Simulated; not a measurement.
# Band-structure calculation, with input and output: CaLaSe$_{2}$

The run: band-structure calculation of CaLaSe$_{2}$ (R-3m, 4 atoms in the cell). Method and program: DFT with r2SCAN, PAW plane waves, no spin polarisation.

The structure is a generated one, with these elements put on the sites of a known structure type; it need not be a known phase. Figures and captions count atoms from 1; the log counts them from 0 in places.

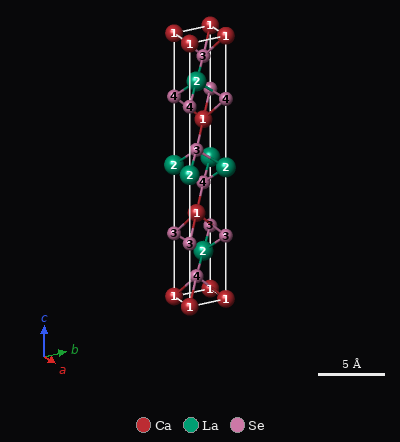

**Figure 1.** The structure as given in the input (ball-and-stick view of the cell 3 times as large as that of the calculation, set on its symmetry axes, seen slightly off an axis; atoms are numbered from 1 in the order of the input). Near neighbours in the crystal (not all of them lie inside the picture): Ca has 6 Se at 3.00 Å; La has 6 Se at 2.76 Å; Se has 3 Ca at 3.00 Å and 3 La at 2.76 Å.

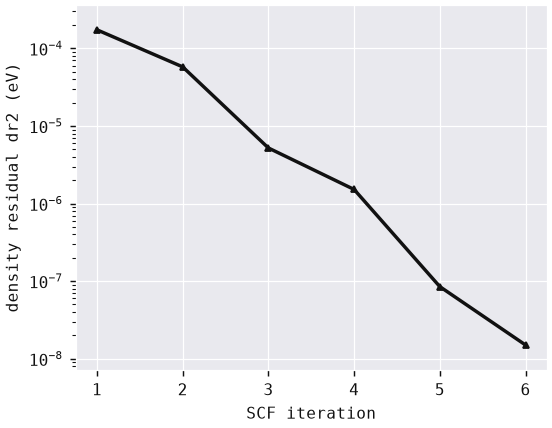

**Figure 2.** Convergence of the self-consistent field: density residual dr2 against the SCF iteration. The residual falls at every step.

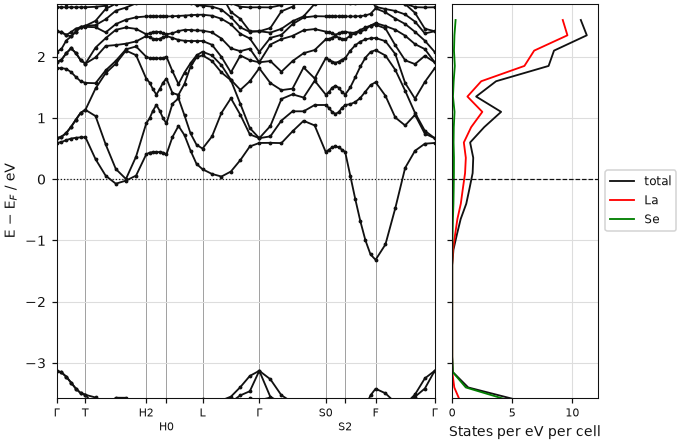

**Figure 3.** Band structure along Γ–T–H2–H0–L–Γ–S0–S2–F–Γ and density of states (projected on Löwdin-orthogonalised atomic shells), with energies from the Fermi level. Bands cross the Fermi level: a metal at this level of theory.

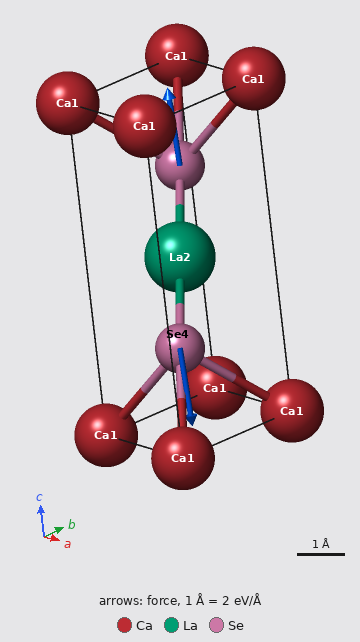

**Figure 4.** Forces on the atoms as blue arrows (ball-and-stick view of the cell of the calculation, seen slightly off an axis; atoms are numbered from 1 in the order of the input). The largest act on Se3, Se4 (3.44 eV/Å). The geometry is not a stationary point of this energy.

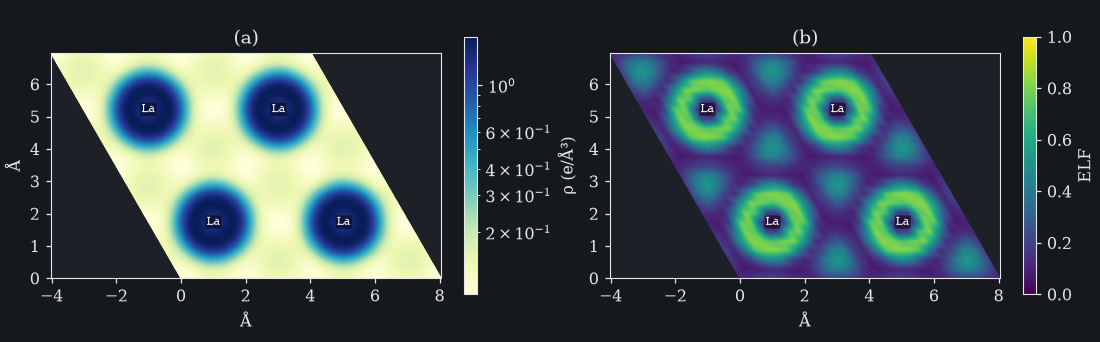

**Figure 5.** (a) valence pseudo-density; (b) electron localisation function on the plane of lattice vectors 1 and 2 of the input at fractional height 0.500 along vector 3, 2 × 2 cells, interpolated from points about 0.3 Å apart. The plane passes within 0.2 Å of La sites. The density in this plane falls to 0.1 e/Å³ at its lowest. The fields are smooth PAW fields, not the true ones close to the nuclei.

The input and output of the run follow.

Input
```yaml
crystal:
  lattice:
    - [4.026275, 0.0, 0.0]
    - [-2.013137, 3.486863, 0.0]
    - [-2.013137, 1.162288, 6.786634]
  atoms:
    - { symbol: Ca, position: [0.0, 0.0, 0.0] }
    - { symbol: La, position: [0.5, 0.5, 0.5] }
    - { symbol: Se, position: [0.24, 0.76, 0.72] }
    - { symbol: Se, position: [0.76, 0.24, 0.28] }
  symmetry: { tolerance: 0.0003 }
kpoints:
  mp_grid: { grid: [7, 7, 7], shift: [0, 0, 0] }
  band_path:
    path:
      - [0.0, 0.0, 0.0]
      - [0.0, 0.0, 0.5]
      - [0.6275595, -0.31377975, 0.18622025]
      - [0.68622025, -0.3724405, -0.18622025]
      - [0.5, 0.0, 0.0]
      - [0.0, 0.0, 0.0]
      - [0.68622025, -0.34311012, -0.34311012]
      - [0.65688988, -0.34311012, 0.0]
      - [0.5, -0.5, 0.0]
      - [0.0, 0.0, 0.0]
    npoints: 6
magnetization:
  spin_polarized: false
scf:
  occupations: { method: tetrahedron }
  lower_state_search: "off"
  max_iter: 200
hamiltonian:
  pseudopotentials: { kind: paw }
  xc: r2scan
basis:
  ecutwfc: 500
  fft_grid_basis: typed
output:
  forces: true
  stress: true
  eigenvalues: true
  bader: true
  populations: true
  elf: true
  write_potential: true
  volumetric_format: npy
  dos:
    e_range: [-12, 8]
    de: 0.05
    projected: { site_lists: { Ca: [Ca], La: [La], Se: [Se] } }
checkpoint:
  read: saved_state
```

The program's output
```
Warning: output.forces, output.stress, relax.cell or npt_langevin: where a Kohn–Sham band that disperses or a degenerate level is filled in part under the method tetrahedron, the forces or the stress that this run publishes need not agree with its energy (scf.occupations.method in the input reference, under Limitations); prefer a smearing scheme for the forces or the stress
Warning: crystal.lattice misses the space group found at crystal.symmetry.tolerance 3.0e-4 in a digit that the deck types, which is why this is a warning: making the lattice exact moves one of its numbers by a whole unit of that number's last typed decimal, or more. The operation that it misses by the most changes a squared length by the fraction 3.41e-6. The run uses the lattice that is a stretch of the typed one, with no rotation, onto the one that keeps every operation to a double's rounding (on a very oblique basis the stretch itself rounds by more); the deck's lattice vector that moved farthest moved by 3.80e-6 Å. To run the lattice as typed, set crystal.symmetry.tolerance under 3.03e-7, the least fraction by which an operation that the lattice misses changes a squared length (the same key also sets how far an atom may lie from its image, so lowering it can lose operations that the atoms keep only within it), or set crystal.symmetry.detect: false (a key that needs symmetry detection or time reversal refuses this as the deck is read). crystal.lattice made exact, in Å and degrees: [[4.0262787916791405, -2.8867513584581957e-7, -9.887769241275263e-8], [-2.0131391458395713, 3.4868598606502172, -3.619167905244144e-8], [-2.013139145839498, 1.1622868831083664, 6.786634020895351]]. Pasted over the deck's crystal.lattice, beside positions in fractional coordinates, it runs the same cell (given as lengths and angles, that cell in the form's own orientation, a rigid turn of the misfit's size from the one run here, for which a checkpoint.post_process_only pass over this run's state can be refused: where this run relaxes nothing, give such a pass this deck's own crystal.lattice, as typed; behind a relaxation, as crystal.lattice, the state's own cell, identity.cell in its checkpoint.json), and a matrix so pasted ends this notice, except on a very skew basis of the lattice, where the rounding of the pasted numbers themselves can read as a misfit: the cell is then moved again, and that move is told again. The lattice as run is in this notice's lattice.as_run_ang field (Run.prep()["deck_notices"] in Python, the deck_notice line of an events file, deck_notices of dft run --dry-run=json, or deck_notices in record.json in the deck's checkpoint.write directory).
La: projections on atomic orbitals take those of the free atom [Kr 4d10] 4f0 5s2 5p6 5d1 6s2, of charge +0.00 (hamiltonian.pseudopotentials.projection_atoms); the dataset's partial waves leave at most 1.9e-5 of an orbital's norm unspanned inside its sphere
Engine: dft, aarch64-unknown-linux-gnu
Pseudopotentials: kind: paw
Pseudopotential: Ca, paw, valence charge 10, recommended cutoff 500 eV (meta_gga), Ca.paw
Pseudopotential: La, paw, valence charge 11, recommended cutoff 500 eV (meta_gga), La.paw
Pseudopotential: Se, paw, valence charge 16, recommended cutoff 500 eV (meta_gga), Se.paw
Functional definition: r2SCAN
  parameter k0 = 0.174
  parameter k1 = 0.065
  parameter a1 = 4.9479
  exchange = r2scan_x(k0 = k0, k1 = k1, a1 = a1)
  correlation = r2scan_c
scf.n_extra_bands: the run solves 37 bands and not the automatic 32, as the state that it takes up was solved on those
Crystal: 4 atoms, lattice volume = 95.278 Å³
Basis set: ecut = 500 eV, 2431 PW (Γ), exchange–correlation on 120×120×216 points (64 copies of the dense FFT grid, shifted against one another)
Bands: 37, of which v1, the nominal top of the filled ones, is band 27 counted from 1 (26 counted from 0)
Symmetry: 12 space group operations
Space group: R-3m (ITA 166), of the structure as read, at distance tolerance 1.4e-3 Å
k-points: 44 of 343
Non-local potential: Ca, projectors of the file, l = 0: 3, l = 1: 2, l = 2: 2
Non-local potential: La, projectors of the file, l = 0: 3, l = 1: 2, l = 2: 2, l = 3: 3
Non-local potential: Se, projectors of the file, l = 0: 2, l = 1: 2, l = 2: 3, l = 3: 1
PAW form: soft (Blöchl's): semilocal exchange-correlation on the pseudo side does not see the compensation charge
PAW frozen core: Ca, regenerated for the run's functional (the file was generated under x = pbe(κ = 0.804, μ = 0.2195149727645171), c = pbe(β = 0.06672455060314922))
PAW frozen core: La, regenerated for the run's functional (the file was generated under x = pbe(κ = 0.804, μ = 0.2195149727645171), c = pbe(β = 0.06672455060314922))
PAW frozen core: Se, regenerated for the run's functional (the file was generated under x = pbe(κ = 0.804, μ = 0.2195149727645171), c = pbe(β = 0.06672455060314922))
PAW one-centre angular grid: Ca, 302 points (default); XC on 160 Gauss nodes
PAW one-centre angular grid: La, 974 points (default); XC on 160 Gauss nodes
PAW one-centre angular grid: Se, 590 points (default); XC on 160 Gauss nodes
Initial density: read from a saved state, or passed on in memory by an earlier SCF of this step, an earlier step, the calling program or the single point that the run made first
Initial wavefunctions: pseudopotential atomic-orbital guess
Functional: x = r2scan, c = r2scan; τ floored in thin density (d = 2e-4 eV/Å³)
iter 1 solved again at ethr=2.69e-7 eV; its pass at ethr=3.10e-3 eV (dr2=1.42e-4 eV) is discarded
SCF iter   1: F=—  HF=-19050.038887 eV  |F-HF|=—  |Δ(HF+E_count)|=         —  Δρ=7.04e-4  dr2=1.74e-4  dr2_τ=1.15e-4  ethr=2.69e-7  ⟨swp⟩=4.3  Hψ=12289  notcnv=0
preconditioner: auto → Kerker (q_TF=auto, 2.474 Å⁻¹)  [metal: no gap  n_scr=28 (ndim 8)  ℏωp=15.7 eV  f_vac=0.000]
SCF iter   2: F=—  HF=-19050.039325 eV  |F-HF|=—  |Δ(HF+E_count)|=   4.38e-4  Δρ=3.88e-4  dr2=5.79e-5  dr2_τ=2.56e-5  ethr=2.69e-7  ⟨swp⟩=3.2  Hψ=3121  notcnv=0
SCF iter   3: F=—  HF=-19050.039483 eV  |F-HF|=—  |Δ(HF+E_count)|=   1.58e-4  Δρ=5.35e-5  dr2=5.21e-6  dr2_τ=2.08e-7  ethr=1.09e-7  ⟨swp⟩=3.2  Hψ=3262  notcnv=0
SCF iter   4: F=—  HF=-19050.039486 eV  |F-HF|=—  |Δ(HF+E_count)|=   2.77e-6  Δρ=2.94e-5  dr2=1.52e-6  dr2_τ=5.75e-8  ethr=9.84e-9  ⟨swp⟩=4.1  Hψ=3382  notcnv=0
SCF iter   5: F=—  HF=-19050.039488 eV  |F-HF|=—  |Δ(HF+E_count)|=   1.71e-6  Δρ=8.53e-6  dr2=8.49e-8  dr2_τ=1.39e-8  ethr=1.89e-10  ⟨swp⟩=6.9  Hψ=11358  notcnv=0
SCF iter   6: F=-19050.039488 eV  HF=-19050.039488 eV  |F-HF|=9.11e-9  |Δ(HF+E_count)|=   2.09e-7  Δρ=3.87e-6  dr2=1.50e-8  dr2_τ=7.35e-10  ethr=1.60e-10  ⟨swp⟩=8.0  Hψ=9585  notcnv=0
SCF 1 converged in 6 iterations: F = -19050.039488 eV  dr2 = 1.50e-8
  greatest PAW one-centre occupation: 1.000 electrons in one spin orbital (limit 2), on the Se atom at site 3 (counted from 0), in its partial waves of l = 2
NSCF: frozen V_eff on 55 k-points
SCF converged after 6 iterations
Stability not checked: this state was not tested for a lower state beside it, because cold or Methfessel-Paxton smearing, or corrected tetrahedra, fill the levels in a way that the test cannot read (fill_not_monotonic; see scf.lower_state_search)
Free energy (F): -19050.039488 eV
Harris-Foulkes:  -19050.039488 eV  (|F-HF|=9.11e-9)
Internal energy: -19050.039488 eV  (E = F + TS)
E sigma→0 (E₀):  -19050.039488 eV
Fermi energy:    12.656583 eV
--- Per-component energies (eV) ---
  E_band       = -842.436880
  E_kinetic    = 725.916952
  E_local      = -5832.469370  (includes V_loc(G=0)·N_el)
  E_nonlocal   = -1034.491037
  E_hartree    = 2776.610080
  E_xc         = -474.272386
  E_vxc        = -577.416901  (∫ρ·V_xc dr)
  E_paw        = -10150.536718  (= ΣΔE_a)
  E_vpaw       = 292.646940  (= ΣTr[D̂ρ^β])
  E_aug_tail   = -0.000424  (compensation charges beyond the density's cutoff)
  E_vtau       = 30.157867  (kinetic-family band-sum trace: ∫τ·v_τ [+ j·A + Jᵃ·Aᵃ] dr)
  E_ewald      = -5057.114891
  E_core_change = -3.681693  (= ΣΔE_core)
  E_smearing   = -0.000000  (= −TS)
  E_closure    = -0.000000  (closes the sum)
  Σ components = -19050.039488   (vs F -19050.039488, Δ=0.00e0)
--- Forces (eV/Å), atoms counted from 1 ---
  atom   1  Ca     0.00000000     0.00000000     0.00000000
  atom   2  La     0.00000000    -0.00000000     0.00000000
  atom   3  Se     0.00000008     0.00000008     3.43564217
  atom   4  Se    -0.00000008    -0.00000008    -3.43564217
  max |Σ_I F_I| component: 4.63e-18 eV/Å
--- Stress (GPa, compression-positive) ---
       18.574984      -0.000000      -0.000000
       -0.000000      18.574984      -0.000000
       -0.000000      -0.000000      13.137386
  P = ⅓ Tr σ = 16.7625 GPa (167.625 kbar)
--- Band table (eV; the first three rows and the last of 44) ---
  k-point 0: bands = ["-36.9379", "-36.9379", "-36.9379", "-36.9379", "-36.9310", "-36.9310", "-36.9224", "-36.9224", "-36.9222", "-36.9222", "-31.1287", "-21.4251", "-11.3265", "-11.2494", "-11.2494", "-5.9239", "-4.7252", "-4.7252", "-2.6712", "-0.6886", "6.0161", "7.4988", "7.4988", "9.0490", "9.5284", "9.5284", "13.2483", "13.3264", "13.3264", "14.4685", "14.5659", "14.5659", "14.7348", "15.0722", "15.0722", "15.4649", "15.6040"]
  k-point 1: bands = ["-36.9379", "-36.9379", "-36.9379", "-36.9379", "-36.9310", "-36.9310", "-36.9224", "-36.9224", "-36.9222", "-36.9222", "-31.1287", "-21.4251", "-11.3256", "-11.2494", "-11.2494", "-5.9350", "-4.7253", "-4.7253", "-2.6312", "-0.7288", "6.1293", "7.5273", "7.5273", "8.8247", "9.4557", "9.4557", "13.2864", "13.3904", "13.3904", "14.4649", "14.6799", "14.6799", "14.8768", "15.0271", "15.0271", "15.4649", "15.5266"]
  k-point 2: bands = ["-36.9379", "-36.9379", "-36.9379", "-36.9379", "-36.9310", "-36.9310", "-36.9224", "-36.9224", "-36.9222", "-36.9222", "-31.1287", "-21.4252", "-11.3234", "-11.2494", "-11.2494", "-5.9595", "-4.7253", "-4.7253", "-2.5364", "-0.8243", "6.4514", "7.5976", "7.5976", "8.2851", "9.2919", "9.2919", "13.3271", "13.5599", "13.5599", "14.3734", "14.7758", "14.7758", "15.0154", "15.0154", "15.0909", "15.4649", "15.6940"]
  k-point 43: bands = ["-36.9386", "-36.9381", "-36.9379", "-36.9377", "-36.9308", "-36.9308", "-36.9223", "-36.9221", "-36.9221", "-36.9220", "-31.1209", "-21.3090", "-11.3353", "-11.3064", "-11.2869", "-6.0543", "-5.6405", "-5.0410", "-1.6427", "-1.2059", "7.1187", "7.3700", "7.6331", "7.7540", "8.4496", "8.9224", "12.8629", "13.3037", "14.5078", "14.7533", "14.9423", "15.0830", "15.3099", "15.5524", "15.5926", "16.1962", "16.3597"]
--- Löwdin populations: 4 sites ---
  site symbol       q [e]
     0     Ca      8.3993
     1     La     11.1475
     2     Se     16.4900
     3     Se     16.4900
  spilling = 0.008930 (of n_electrons = 53.000000)
--- Bader charges: 4 sites ---
  site symbol  charge [e]  shift [e]
     0     Ca      1.4006     0.0001
     1     La      1.5145     0.0000
     2     Se     -1.4576     0.0001
     3     Se     -1.4575     0.0001
  estimated error of the sums over rays = 5.8e-4 e
```

Results in brief

| quantity | value |
| --- | --- |
| outcome | converged |
| space group (tolerance 0.01 Å) | R-3m (166) |
| electrons treated | 53 |
| free energy | −19050.0395 eV |
| Fermi energy | 12.657 eV |
| pressure | 16.76 GPa |
| electronic character | metal |
| largest force (length of the vector) | 3.436 eV/Å |
| hardware | 1 thread of an Arm (aarch64) CPU, shared host |
| wall time | 66 s |
| peak memory | 0.66 GiB |

Notes

Notes on the run: the structure was made exactly symmetric; forces and stress from tetrahedron occupations may miss the slope of the energy. The cell is under a pressure of 16.8 GPa at this level, so it is not at its equilibrium volume.
